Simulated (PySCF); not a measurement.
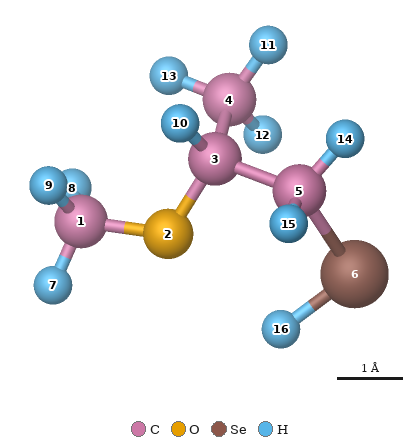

Figure 1. The structure (ball-and-stick view, seen at a tilt; atoms are numbered from 1 in the order of the input). Bond lengths as drawn: C–C 1.52 to 1.53 Å, C–H 1.09 to 1.11 Å, C–O 1.40 to 1.42 Å, C–Se 1.96 Å and H–Se 1.43 Å.

**NMR shielding calculation, with input and output: C4H10OSe**

C4H10OSe, computed with GIAO BHandHLYP/6-31G* NMR shielding, non-relativistic, gas phase (PySCF 2.14.0).

The geometry comes from this level: GFN2-xTB. Figures and captions count atoms from 1; the log counts them from 0 in places.

### The input
```
{"job": {"xc": "BHandHLYP", "basis": "6-31G*", "kind": "nmr", "pop": false}, "charge": 0, "multiplicity": 1}
C      1.802786    -0.811020    -0.622228
O      0.784564     0.154794    -0.628892
C     -0.044314     0.184073     0.519338
C     -0.962808    -1.031337     0.622075
C     -0.835618     1.480262     0.409871
Se    -1.707055     1.630467    -1.344725
H      2.429519    -0.597358    -1.486454
H      1.407225    -1.827983    -0.711434
H      2.406030    -0.740208     0.290834
H      0.590422     0.236945     1.422826
H     -1.608888    -0.930551     1.489952
H     -1.576026    -1.098153    -0.274095
H     -0.387941    -1.947825     0.725071
H     -1.627228     1.531805     1.157220
H     -0.177767     2.343746     0.514033
H     -0.500499     1.431287    -2.094802
```

The first line tells a small driver script what to run in PySCF; the rest is the geometry in Å.

Hardware: 1 CPU thread, shared host.

Command:
```bash
OMP_NUM_THREADS=1 python <driver script> task.json out
```

### Output
```
coarse grid: 57952 points
cycle   1  E = -2634.6716867876  dE = -1.930e-01  |g| = 5.355e-01  |ddm| = 3.457e+00
cycle   2  E = -2634.6804453549  dE = -8.759e-03  |g| = 5.479e-01  |ddm| = 9.340e-01
cycle   3  E = -2634.7363084057  dE = -5.586e-02  |g| = 5.954e-02  |ddm| = 5.018e-01
cycle   4  E = -2634.7369763799  dE = -6.680e-04  |g| = 2.057e-02  |ddm| = 6.667e-02
cycle   5  E = -2634.7370885667  dE = -1.122e-04  |g| = 5.164e-03  |ddm| = 2.663e-02
cycle   6  E = -2634.7370939573  dE = -5.391e-06  |g| = 5.430e-04  |ddm| = 4.349e-03
final grid: 122840 points
cycle   7  E = -2634.7370383294  dE = -1.211e-07  |g| = 3.433e-04  |ddm| = 1.651e-03
cycle   8  E = -2634.7370383362  dE = -6.788e-09  |g| = 3.077e-04  |ddm| = 6.389e-04
cycle   9  E = -2634.7370383577  dE = -2.146e-08  |g| = 4.171e-05  |ddm| = 2.897e-04
cycle  10  E = -2634.7370383582  dE = -4.602e-10  |g| = 1.017e-05  |ddm| = 5.908e-05
```

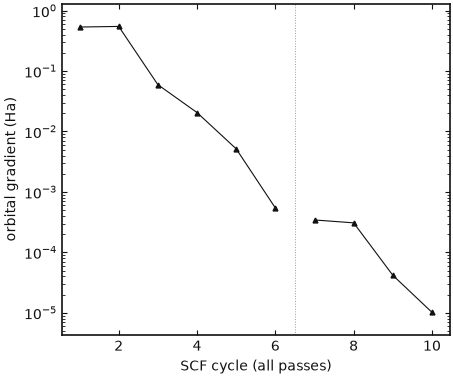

Figure 2. Convergence of the self-consistent field: orbital gradient against the SCF cycle. The dotted line marks the change from a coarse to the final integration grid. The first 6 cycles use a coarse grid, the final grid takes over at cycle 7, and the field converges after 10 cycles in all.

```
converged SCF energy = -2634.7370383582

GIAO shielding tensors (ppm)
atom      isotropic    diamagn.    paramagn.     s11        s22        s33       span
  0 C      143.435     243.279     -99.844    113.925    125.067    191.314     77.389
  1 O      310.395     393.750     -83.356    266.044    322.350    342.791     76.747
  2 C      127.444     237.790    -110.346    108.967    112.623    160.743     51.776
  3 C      180.218     249.580     -69.363    165.383    179.952    195.317     29.934
  4 C      161.333     245.883     -84.550    140.612    161.295    182.093     41.481
  5 Se    2082.960    2996.727    -913.766   1821.913   1955.402   2471.565    649.652
  6 H       28.900      29.404      -0.504     24.343     26.720     35.636     11.293
  7 H       29.035      29.810      -0.775     24.536     27.286     35.283     10.746
  8 H       29.544      29.498       0.046     25.651     26.689     36.292     10.641
  9 H       28.934      30.495      -1.561     26.820     26.977     33.004      6.184
 10 H       32.163      30.941       1.222     27.645     29.933     38.912     11.267
 11 H       30.627      30.256       0.371     25.405     32.603     33.873      8.468
 12 H       31.225      31.184       0.041     26.146     30.614     36.914     10.769
 13 H       30.741      29.881       0.859     25.347     28.924     37.952     12.605
 14 H       29.280      29.658      -0.378     22.297     28.656     36.887     14.590
 15 H       30.273      30.458      -0.184     19.121     29.017     42.681     23.561
```

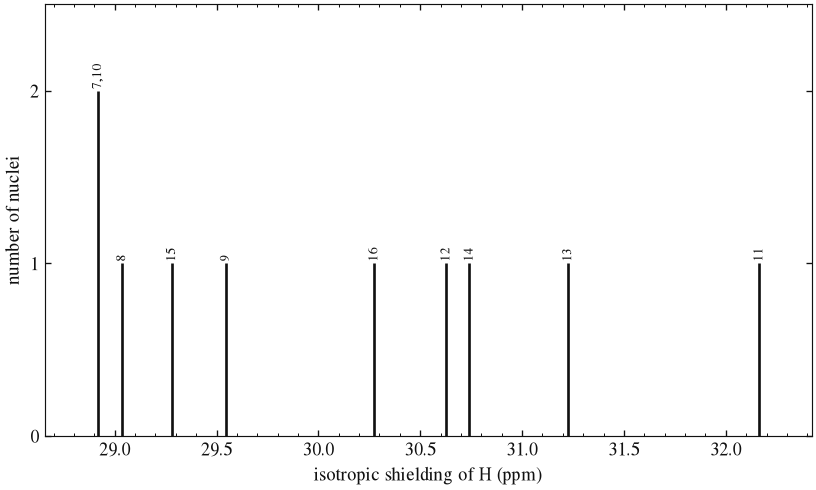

Figure 3. Isotropic shieldings of the hydrogen nuclei in this fixed geometry, labelled by atom number; shielding grows to the right, so chemical shift grows to the left. The least shielded is H7 (28.9 ppm), the most shielded H11 (32.2 ppm).

### Results in brief

- outcome: converged
- total energy: −2634.737038 hartree
- HOMO: −7.09 eV
- LUMO: 1.93 eV
- dipole moment: 2.83 D
- isotropic shielding, C: 127.4 to 180.2 ppm
- isotropic shielding, O: 310.4 ppm
- isotropic shielding, Se: 2083.0 ppm
- isotropic shielding, H: 28.9 to 32.2 ppm
- wall time: 10 s
- peak memory: 0.8 GiB

### Remarks

Spin–orbit coupling is left out, which matters for the heavy atoms.

Hardware: one thread of Arm Neoverse V2. The machine was shared with other jobs.
